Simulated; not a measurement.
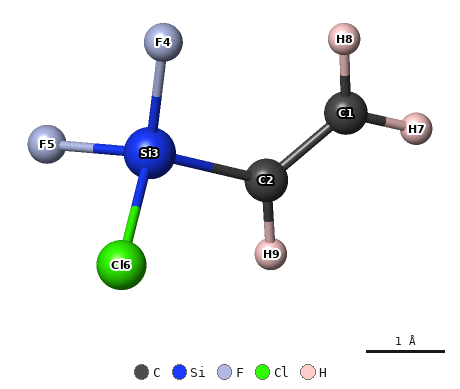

Starting structure of C2H3ClF2Si. The picture is a ball-and-stick view, seen at a tilt.

The start comes from PBE-D4/def2-SVP.

Level of theory: RKS PBE0-D4/def2-TZVP.

The input:
```yaml
crystal:
  periodic: [false, false, false]
  atoms:
    - {symbol: C, position_ang: [-0.951232, -1.256185, -0.131346]}
    - {symbol: C, position_ang: [-0.288428, -0.216538, -0.677881]}
    - {symbol: Si, position_ang: [0.812107, 0.858958, 0.336276]}
    - {symbol: F, position_ang: [0.789391, 0.351182, 1.879962]}
    - {symbol: F, position_ang: [2.355186, 0.781759, -0.164420]}
    - {symbol: Cl, position_ang: [0.252498, 2.834108, 0.283247]}
    - {symbol: H, position_ang: [-1.614649, -1.903866, -0.729706]}
    - {symbol: H, position_ang: [-0.857706, -1.501901, 0.939917]}
    - {symbol: H, position_ang: [-0.408566, 0.006284, -1.752947]}
basis:
  gaussian: {orbitals: def2-TZVP}
hamiltonian: {xc: pbe0, dispersion: d4}
relax: {f_tol: 0.005, max_steps: 150}
```

**Predict the outcome.**

The largest moves after the best rigid fit, 0.050 Å, are those of Cl6 and H9. Largest moves by element: Cl 0.050 Å, H 0.050 Å, F 0.049 Å, C 0.021 Å, Si 0.012 Å. Among the contacts that change: Si3–F4 1.625 → 1.581 Å, Si3–F5 1.624 → 1.581 Å, Si3–Cl6 2.054 → 2.027 Å, C1–C2 1.349 → 1.330 Å. After 6 accepted moves (7 points after the start) the energy has fallen by 2.43 kcal/mol. Largest force component: 1.4 eV/Å at the start, 0.004 eV/Å at the end. The line search rejected the trial step at point 3 of the run, counted from 0.

The structure at the end:

```xyz
9

C    -0.9517   -1.2388   -0.1304
C    -0.2743   -0.2263   -0.6652
Si    0.8135    0.8470    0.3378
F     0.8173    0.3558    1.8407
F     2.3092    0.7971   -0.1713
Cl    0.2366    2.7896    0.3007
H    -1.6008   -1.8721   -0.7275
H    -0.8858   -1.4767    0.9267
H    -0.3754   -0.0217   -1.7286
```

The end point in the same view:

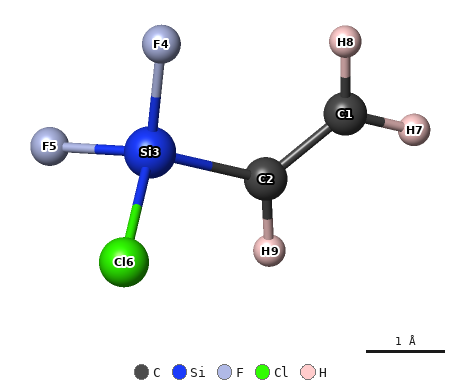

Time and hardware: the PBE0-D4/def2-TZVP relaxation behind this (9 atoms in its input) took 34 s (wall time) on 4 threads (processor not recorded). The program was a development build.
